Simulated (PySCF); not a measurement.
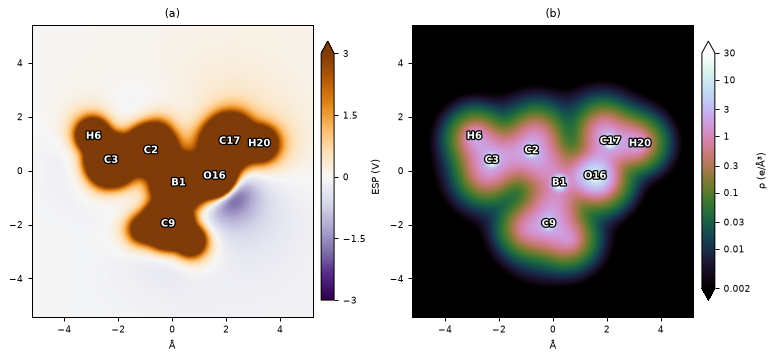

Figure 1: C₅H₁₃BO (BEt2(OMe)). (a) electrostatic potential; (b) electron density on the plane of atoms O16, C17 and H20.

Geometry: PBE0-D3(BJ)/def2-SVP.

Theory: PBE0/def2-SVPD, SCF density, gas phase (PySCF 2.14.0).

Input file:

```
{"job": {"kind": "uv", "xc": "PBE0", "basis": "def2-SVPD", "ip": false, "nstates": 10}, "charge": 0, "multiplicity": 1}
B     -0.142994     0.087967     0.523196
C      1.114500    -0.601677    -0.151883
C      1.904186     0.228436    -1.155791
H      0.743002    -1.528408    -0.634444
H      1.784851    -0.973522     0.645764
H      2.748805    -0.331746    -1.586462
H      1.272922     0.561558    -1.994140
H      2.319521     1.135744    -0.689431
C     -0.777426     1.447626     0.030326
C     -1.681048     1.205776    -1.185410
H      0.007962     2.173487    -0.240216
H     -1.370660     1.895810     0.844017
H     -2.128447     2.140800    -1.558480
H     -1.128884     0.753750    -2.025635
H     -2.509632     0.523452    -0.937604
O     -0.799740    -0.527862     1.544540
C     -0.440624    -1.782947     2.054691
H      0.564805    -1.769314     2.508497
H     -0.452700    -2.563398     1.275036
H     -1.165997    -2.061383     2.832777
```

Run with:

```sh
OMP_NUM_THREADS=1 python probes_run.py task.json out
```

Interpret the plot.

The section cuts through B, C, H and O sites. B–O (1.36 Å): ρ is about 2.1 e/Å³ halfway. C–O (1.40 Å): ρ at the midpoint is about 2.1 e/Å³, with its minimum of 1.7 e/Å³ about 0.5 Å from C. C–C (1.52 Å): the density is about 1.6 e/Å³ at the midpoint. C–B (1.58 Å): the density is about 1.4 e/Å³ at the midpoint. C–H (1.10 Å): ρ is about 2 e/Å³ halfway. Outside the dense part of the molecule the potential is most negative (−1.8 V) near O16.

The TDDFT PBE0/def2-SVPD run behind this (20 atoms in its input) needed 60 s of wall time on one thread of Arm Neoverse V1, with a peak memory of 1 GiB. The host was shared with other jobs, which can slow a run.
